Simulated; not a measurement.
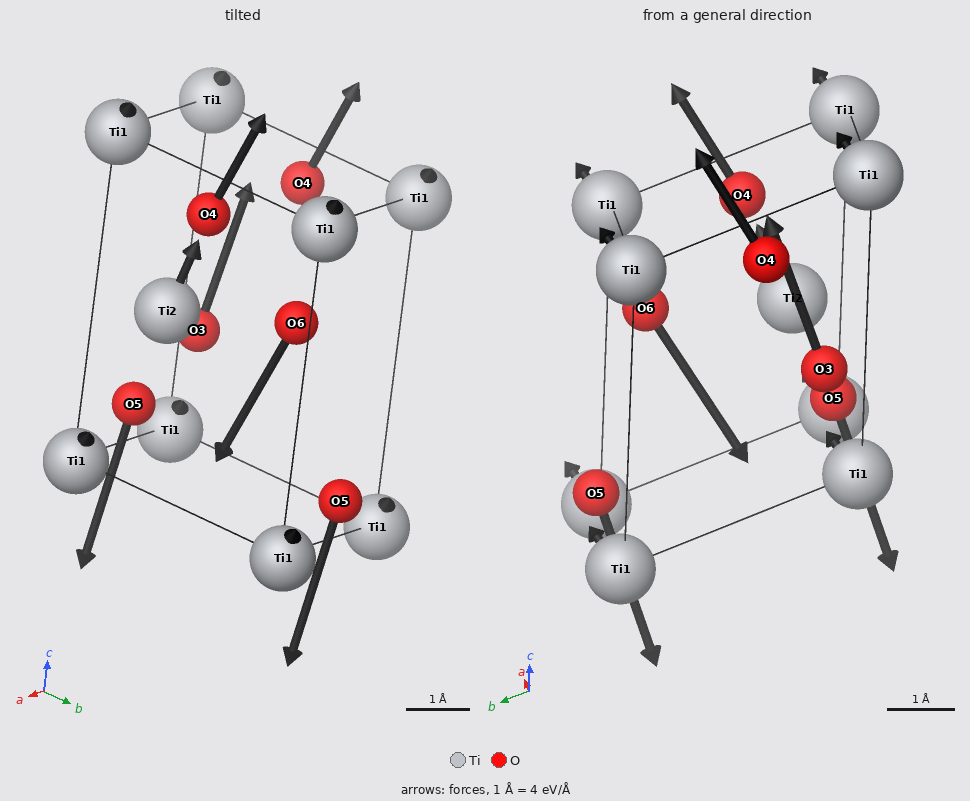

Spheres-only drawing of the structure, looking slightly off an axis and from a general direction. The wireframe shows the cell (the run's own, in a reduced setting). The arrows are the computed forces on the atoms.

System: TiO₂. Method used: DFT, PAW plane waves, revPBE. It ran with cutoff 420 eV, k-points about 0.36 Å⁻¹ apart, Gaussian smearing of 0.11 eV, no spin polarisation.

**Are the forces small enough to call this converged?**

No. The atoms still feel forces of up to about 10 eV/Å, far above a usual threshold of 0.01 to 0.03 eV/Å.

Shown is a known structure type with the cell strained and the atoms shaken on purpose, as it stood before any relaxation. The program was used for an electronic-structure calculation on it.

The run behind this (6 atoms in its input) took 63 s on 2 threads (processor not recorded). The program was a development build.
